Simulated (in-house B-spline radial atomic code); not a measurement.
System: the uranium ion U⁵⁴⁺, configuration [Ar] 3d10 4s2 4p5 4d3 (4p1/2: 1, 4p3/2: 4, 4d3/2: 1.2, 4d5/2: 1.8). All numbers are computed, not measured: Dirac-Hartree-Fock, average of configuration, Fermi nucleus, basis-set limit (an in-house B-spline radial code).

Wanted: the radial probability densities P² (large components) of 4p1/2 and 4p3/2, each times its occupation.

4p1/2: outer maximum at 0.284 bohr, ⟨r⟩ = 0.289 bohr, 2 nodes, eigenvalue −3770 eV; 4p3/2: outer maximum at 0.311 bohr, ⟨r⟩ = 0.314 bohr, 2 nodes, eigenvalue −3464 eV.

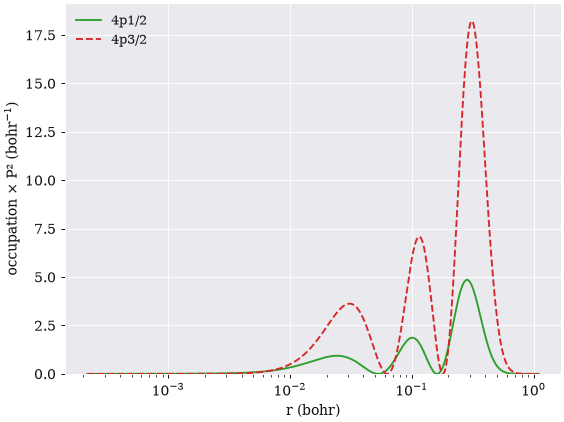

The calculation behind this took 1 s of wall time on one thread (processor not recorded).
